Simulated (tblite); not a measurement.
# Nudged elastic band of C₄H₈OPSi (charge +1)

- system: C₄H₈OPSi, charge +1, SMILES [PH3+][SiH2]c1ccco1
- method: GFN2-xTB climbing-image nudged elastic band, gas phase (tblite 0.8.0)

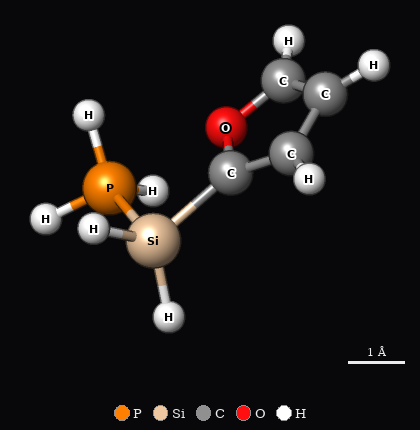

Fig. 1: The structure as given in the input (ball-and-stick view, seen at an oblique angle). Bond lengths as drawn: C–C 1.36 to 1.41 Å, C–H 1.07 Å, C–O 1.34 to 1.37 Å, C–Si 1.86 Å, H–P 1.37 to 1.38 Å, H–Si 1.46 Å and P–Si 2.35 Å.

**Input**
```
{"job": {"kind": "neb", "xc": "GFN2-xTB", "basis": "xTB", "atoms": [3, 2, 1, 0], "turn": 120}, "charge": 1, "multiplicity": 1}
P     -2.224582     0.520687    -0.033249
Si    -1.100752    -1.527001    -0.257463
C      0.509630    -0.607995    -0.062836
C      1.858416    -0.855765    -0.025994
C      2.495612     0.388202     0.168445
C      1.501977     1.319162     0.238860
O      0.302648     0.739468     0.101839
H     -2.092000     1.232008     1.133530
H     -2.001920     1.503604    -0.965584
H     -3.603010     0.459543    -0.099982
H     -1.578346    -2.319442     0.874119
H     -1.483389    -1.981875    -1.592850
H      2.332585    -1.810124    -0.127402
H      3.548328     0.565096     0.247591
H      1.530390     2.382419     0.379064
```

The first line tells a small driver script what to run in tblite; the rest is the geometry in Å.

Run on 1 CPU thread, shared host.

Launch command:
```bash
OMP_NUM_THREADS=1 python <driver script> task.json out
```

**The program's output**
```
image   E - E0 / eV
  0      -0.0000
  1       0.0249
  2       0.0921
  3       0.1694
  4       0.2257
  5       0.2571
  6       0.2718
  7       0.2754
  8       0.2455
```

**Key numbers**

- outcome: converged
- forward barrier: 0.275 eV
- wall time: 2.9 s
- peak memory: 0.19 GiB

Hardware used: one thread of Intel Xeon Platinum 8488C. The machine was shared with other jobs.
